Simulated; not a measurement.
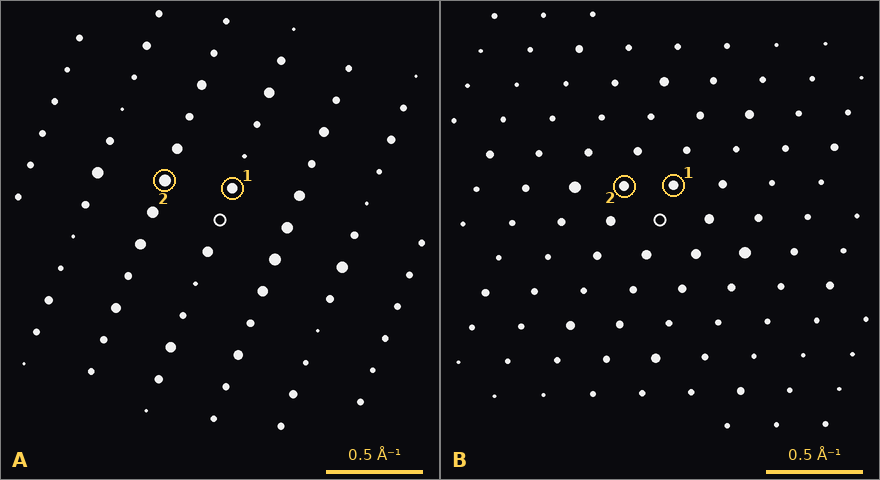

Kinematic electron diffraction patterns (300 kV, B = 0.5 Å², same scale) along [001] of the run's own cell, for the start and the end of one relaxation of NaPd with DFT PBE, scalar-relativistic, plane waves, PAW. k mesh 12×12×10. The start is a generated model structure, and the relaxation ends in the nearest stationary point of its symmetry, not necessarily the ground state. Spot 1 is -1 1 0 and spot 2 is -1 0 0 in both.

Start structure:

```
Na Pd
1.0
     2.08495   -5.09443    0.00000
     2.08495    5.09443    0.00000
     0.00000    0.00000    4.38990
Na Pd
2 2
Cartesian
  2.0850 -3.6873 3.2924
  2.0850 3.6873 1.0975
  2.0850 -0.6888 3.2924
  2.0850 0.6888 1.0975
```

Which pattern belongs to the start structure, and which to the relaxed one?

Answer. B is the start: its cell gives d(1) = 5.094 Å, d(2) = 3.859 Å and an angle of 67.7°. A is the relaxed structure, with d(1) = 5.573 Å (+9.4 %), d(2) = 2.806 Å (-27.3 %) and 75.4°.

Name reflections whose intensity changes strongly on relaxation.

Answer. 2 -2 0 goes from 14 to 1.1 % of the strongest spot; 4 -4 0 goes from 12 to 67 % of the strongest spot; 5 -5 0 goes from 5 to 26 % of the strongest spot.

Summarise the relaxation behind the change.

Answer. The volume changed by -16.6 % to 19.44 Å³ an atom; with the mean shift removed, the atoms moved by up to 0.33 Å relative to the cell; the space group stayed Cmcm (No. 63); the free energy fell by 110 meV an atom. Relaxed cell: a = 5.758 Å, b = 5.758 Å, c = 4.811 Å, α = 90.00°, β = 90.00°, γ = 150.83°.

Timing: the PBE cell relaxation behind this (4 atoms in its input) took 12 min (wall time) on one thread of Arm Neoverse V1, with a peak memory of 0.75 GiB. Launch command: `dft run input.yaml --threads 1 --pin off --max-ram 2560MiB --backend cpu --events-out ev --progress --plain --runs-dir out`. The host was shared, so the time is rough. The program was a development build.
